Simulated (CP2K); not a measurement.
# C2H4BrN (SMILES C=C(N)Br): MNDOD

What is the energy difference between two shapes of C2H4BrN at MNDOD? 

The results are computed with CP2K 2026.2.

3 further runs of the same task are left out: 1 that didn't finish, 2 set aside as unsound or not needed.

## 1. The system as given

The species is C2H4BrN (8 atoms), meant as a singlet with charge 0. SMILES: `C=C(N)Br`. The shape is that of a GFN2-xTB optimisation. This is one conformer, not always the lowest.

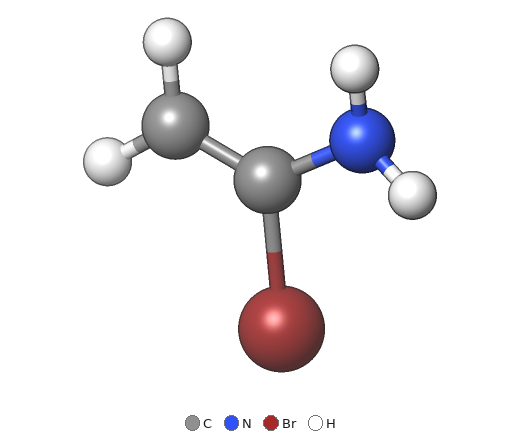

Viewed from a chosen angle; carbon grey, nitrogen blue, bromine red, hydrogen white.

## 2. Energy and forces at MNDOD

molecule.inp

```
&GLOBAL
  PROJECT_NAME molecule
  RUN_TYPE ENERGY_FORCE
  PRINT_LEVEL MEDIUM
&END GLOBAL
&FORCE_EVAL
  METHOD QUICKSTEP
  &DFT
    &QS
      METHOD MNDOD
      EPS_DEFAULT 1.0E-10
      &SE
        &COULOMB
          CUTOFF [angstrom] 50
          RC_RANGE [angstrom] 0
        &END COULOMB
        &EXCHANGE
          CUTOFF [angstrom] 50
          RC_RANGE [angstrom] 0
        &END EXCHANGE
      &END SE
    &END QS
    &POISSON
      PERIODIC NONE
      POISSON_SOLVER ANALYTIC
    &END POISSON
    &SCF
      SCF_GUESS ATOMIC
      EPS_SCF 1.0E-06
      MAX_SCF 40
      &OT
        MINIMIZER CG
        PRECONDITIONER FULL_ALL
      &END OT
      &OUTER_SCF
        EPS_SCF 1.0E-06
        MAX_SCF 5
      &END OUTER_SCF
    &END SCF
    &PRINT
      &MOMENTS
        PERIODIC F
        REFERENCE COM
        MAX_MOMENT 1
      &END MOMENTS
      &MO_CUBES
        NLUMO 5
        NHOMO -1
        WRITE_CUBE F
      &END MO_CUBES
      &HIRSHFELD OFF
      &END HIRSHFELD
    &END PRINT
  &END DFT
  &SUBSYS
    &CELL
      ABC 12.9 13.9 12.3
      PERIODIC NONE
    &END CELL
    &COORD
      C      0.217550     1.188170    -0.184320
      C     -0.247960    -0.052140    -0.219360
      N      0.306830    -1.165000     0.362630
      Br    -1.804890    -0.468370    -1.261040
      H     -0.241350     1.982940    -0.738500
      H      1.089620     1.425420     0.399030
      H     -0.316560    -1.929820     0.566820
      H      0.996760    -0.981210     1.074730
    &END COORD
    &TOPOLOGY
      &CENTER_COORDINATES
      &END CENTER_COORDINATES
    &END TOPOLOGY
  &END SUBSYS
  &PRINT
    &FORCES ON
    &END FORCES
  &END PRINT
&END FORCE_EVAL
```

Run with:

```
$ OMP_NUM_THREADS=1 cp2k.psmp molecule.inp > molecule.out
```

Log:

```text
CP2K| version string:                                       CP2K version 2026.2
[...]
 GLOBAL| Method name                                                        CP2K
[...]
 GLOBAL| Run type                                                   ENERGY_FORCE
[...]
                             - Atoms:                                          8
[...]
                             - Spherical basis functions:                     25
[...]
 Number of electrons:                                                         24
[...]
     1 OT CG       0.15E+00    0.0     0.42787105       -23.7507163902 -2.38E+01
[...]
     6 OT CG       0.39E+00    0.0     0.00000055       -28.2171002567 -2.09E-10
  *** SCF run converged in     6 steps ***
  Core-core repulsion energy [eV]:                           1424.35803921963679
  Core Hamiltonian energy [eV]:                             -1226.16775400931715
  Two-electron integral energy [eV]:                        -1932.03326322793646
  Electronic energy [eV]:                                   -2192.18438562328538
  Total energy [eV]:                                         -767.82634640364870
  Atomic reference energy [eV]:                               768.75133157927030
  Heat of formation [kcal/mol]:                                21.33066657624581
[...]
 SE_DIPOLE| Moment [Debye]         -0.63478017       0.10797013      -1.91634921
 SE_DIPOLE| Derivative [a.u.]       0.00000000       0.00000000       0.00000000
 *** WARNING in qs_scf_post_se.F:140 :: Printing of MO cube files not ***
 *** implemented for Semi-Empirical method.                           ***
 ENERGY| Total FORCE_EVAL ( QS ) energy [hartree]            -28.217100256705031
 FORCES| Atomic forces [hartree/bohr]
 FORCES|   Atom     x               y               z               |f|
 FORCES|      1  7.45256884E-03  1.49918672E-02  6.30249788E-04   1.67539273E-02
 FORCES|      2 -4.50981934E-02 -1.18679703E-02 -2.27074734E-02   5.18683440E-02
 FORCES|      3  2.07014139E-02 -3.09319345E-02  6.92728143E-03   3.78592173E-02
 FORCES|      4  1.21794018E-02  4.54998363E-03  7.42774866E-03   1.49736979E-02
 FORCES|      5 -1.48590818E-03  1.33457898E-02 -4.81181675E-03   1.42643475E-02
 FORCES|      6  9.17408764E-03  1.03782671E-02  4.99459852E-03   1.47247522E-02
 FORCES|      7  5.65626454E-03  5.41048639E-03  7.00138933E-03   1.05017210E-02
 FORCES|      8 -8.57963518E-03 -5.87648934E-03  5.38022389E-04   1.04131040E-02
 FORCES| Sum     1.17961196E-16 -8.74300632E-16  2.91433544E-16
 FORCES| Total atomic force                                       9.29112452E-16
[...]
```

Wall time 1.1 s (1 thread of Arm Neoverse N1, shared host); peak memory 0.14 GiB.

## 3. The distorted shape at the same level

qs.inp

```
&GLOBAL
  PROJECT qs
  RUN_TYPE ENERGY_FORCE
  PRINT_LEVEL MEDIUM
&END GLOBAL

&FORCE_EVAL
  METHOD QUICKSTEP
  &DFT
    # Quickstep
    &QS
      METHOD MNDOD
      EPS_DEFAULT 1.0E-10
      &SE
        &COULOMB
          CUTOFF [angstrom] 50
          RC_RANGE [angstrom] 0
        &END COULOMB
        &EXCHANGE
          CUTOFF [angstrom] 50
          RC_RANGE [angstrom] 0
        &END EXCHANGE
      &END SE
    &END QS
    # isolated system
    &POISSON
      PERIODIC NONE
      POISSON_SOLVER ANALYTIC
    &END POISSON
    &SCF
      SCF_GUESS ATOMIC
      EPS_SCF 1.0E-06
      MAX_SCF 40
      &OT
        MINIMIZER CG
        PRECONDITIONER FULL_ALL
      &END OT
      &OUTER_SCF
        EPS_SCF 1.0E-06
        MAX_SCF 5
      &END OUTER_SCF
    &END SCF
    # extra output
    &PRINT
      &MOMENTS
        PERIODIC F
        REFERENCE COM
        MAX_MOMENT 1
      &END MOMENTS
      &MO_CUBES
        NLUMO 5
        NHOMO -1
        WRITE_CUBE F
      &END MO_CUBES
      &HIRSHFELD OFF
      &END HIRSHFELD
    &END PRINT
  &END DFT
  # atoms, cell and kinds
  &SUBSYS
    # box in angstrom
    &CELL
      ABC 12.9 13.9 12.3
      PERIODIC NONE
    &END CELL
    &COORD
      C      0.213216     1.189440    -0.178555
      C     -0.237153    -0.012274    -0.220533
      N      0.316698    -1.141544     0.362922
      Br    -1.797831    -0.483587    -1.265547
      H     -0.235621     1.960622    -0.741894
      H      1.116337     1.422020     0.396920
      H     -0.314994    -1.931010     0.584019
      H      1.017299    -0.963463     1.083505
    &END COORD
    &TOPOLOGY
      &CENTER_COORDINATES
      &END CENTER_COORDINATES
    &END TOPOLOGY
  &END SUBSYS
  &PRINT
    &FORCES ON
    &END FORCES
  &END PRINT
&END FORCE_EVAL
```

Run with:

```
$ OMP_NUM_THREADS=1 cp2k.psmp -i qs.inp > qs.out 2>&1
```

Log:

```text
CP2K| version string:                                       CP2K version 2026.2
[...]
 GLOBAL| Method name                                                        CP2K
[...]
 GLOBAL| Run type                                                   ENERGY_FORCE
[...]
                             - Atoms:                                          8
[...]
                             - Spherical basis functions:                     25
[...]
 Number of electrons:                                                         24
[...]
     1 OT CG       0.15E+00    0.0     0.42020650       -23.7373208336 -2.37E+01
[...]
     5 OT CG       0.34E+00    0.0     0.00000069       -28.2095683858 -3.92E-10
  *** SCF run converged in     5 steps ***
  Core-core repulsion energy [eV]:                           1424.60209083604877
  Core Hamiltonian energy [eV]:                             -1226.36009178060749
  Two-electron integral energy [eV]:                        -1931.72678565752562
  Electronic energy [eV]:                                   -2192.22348460937019
  Total energy [eV]:                                         -767.62139377332164
  Atomic reference energy [eV]:                               768.75133157927030
  Heat of formation [kcal/mol]:                                26.05698688564186
[...]
 SE_DIPOLE| Moment [Debye]         -0.67746449      -0.01423630      -1.92969168
 SE_DIPOLE| Derivative [a.u.]       0.00000000       0.00000000       0.00000000
 *** WARNING in qs_scf_post_se.F:140 :: Printing of MO cube files not ***
 *** implemented for Semi-Empirical method.                           ***
 ENERGY| Total FORCE_EVAL ( QS ) energy [hartree]            -28.209568385809405
 FORCES| Atomic forces [hartree/bohr]
 FORCES|   Atom     x               y               z               |f|
 FORCES|      1  4.44983296E-02  6.20862300E-02  1.19594214E-02   7.73164216E-02
 FORCES|      2 -6.52293416E-02 -8.84895283E-02 -1.69420739E-02   1.11230830E-01
 FORCES|      3  1.27224724E-02 -3.79915218E-02  1.31781040E-02   4.21767644E-02
 FORCES|      4  1.68173904E-02  7.90524523E-03  1.05155487E-02   2.13516811E-02
 FORCES|      5 -6.28457344E-03  2.86580074E-02 -1.12693371E-02   3.14288913E-02
 FORCES|      6 -3.01502558E-03  9.43758456E-03 -1.50523921E-03   1.00211839E-02
 FORCES|      7  1.69374788E-02  2.46732038E-02  1.09657057E-03   2.99474146E-02
 FORCES|      8 -1.64467305E-02 -6.27922083E-03 -7.03299458E-03   1.89574938E-02
 FORCES| Sum    -1.73472348E-16  1.52655666E-16  1.31838984E-16
 FORCES| Total atomic force                                       2.66041210E-16
[...]
```

It took 1.1 s on 1 thread of Arm Neoverse N1, shared host; peak memory 0.14 GiB.

## 4. Summary of results

At MNDOD:

| quantity | value |
| --- | --- |
| first shape: total energy | -28.21710 Eh |
| first shape: dipole moment | 2.02 D |
| first shape: heat of formation at this unrelaxed shape | 21.3 kcal/mol |
| first shape: largest force on an atom | 2.667 eV/Å |
| distorted shape: total energy | -28.20957 Eh |
| distorted shape: dipole moment | 2.05 D |
| distorted shape: heat of formation at this unrelaxed shape | 26.1 kcal/mol |
| distorted shape: largest force on an atom | 5.720 eV/Å |
| energy change with the atoms displaced | 0.205 eV |

In words: With the atoms displaced the energy rises by 0.20 eV (4.7 kcal/mol). The first shape isn't relaxed at this level, so the change isn't measured from a minimum. The largest force (first shape) is 2.67 eV/Å: the shape isn't a stationary point for this species at this level.
